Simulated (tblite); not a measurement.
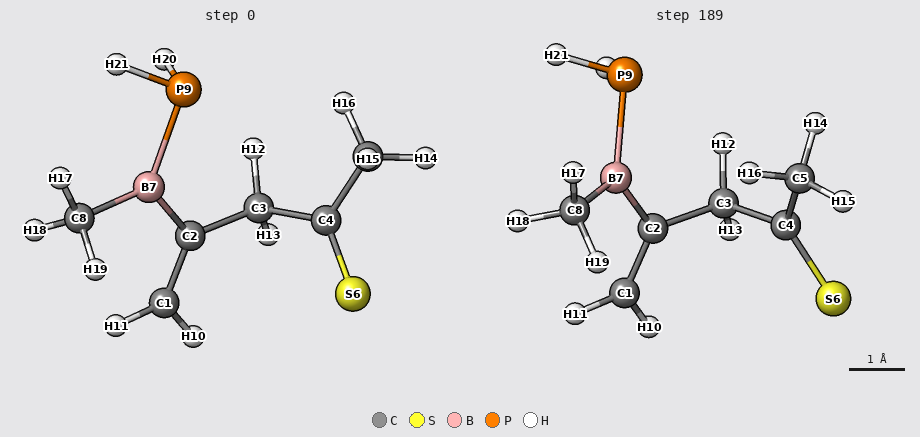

The structure of C$_{6}$H$_{12}$BPS before (left) and after (right) a relaxation, at one scale.

The picture is a ball-and-stick view, seen at a tilt.

Theory: tblite, GFN2-xTB geometry optimisation, gas phase. 

### What changed between the two?

The atom that moves furthest after the best rigid fit is H16 (2.15 Å). By element the largest moves are H 2.15 Å, P 0.87 Å, C 0.84 Å, S 0.73 Å, B 0.26 Å. Some distances before and after: C4–S6 1.442 → 1.624 Å, P9–H20 1.456 → 1.383 Å, P9–H21 1.449 → 1.382 Å, B7–P9 1.936 → 1.893 Å. Among the angles between lasting bonds that change: H12–C3–H13 104.3° → 110.0°, B7–P9–H20 94.2° → 99.3°, B7–C8–H19 108.8° → 113.4°. Among other motions, groups turn about C4–C5 by about 60°, C3–C4 by about 35°, C2–B7 by about 30°. Over 189 geometry steps the energy falls by 32.0 kcal/mol.

Timing: the GFN2-xTB geometry optimisation behind this (21 atoms in its input) took 1.9 s (wall time) on one thread of Arm Neoverse V1, with a peak memory of 0.18 GiB. The host was shared with other jobs, which can slow a run.
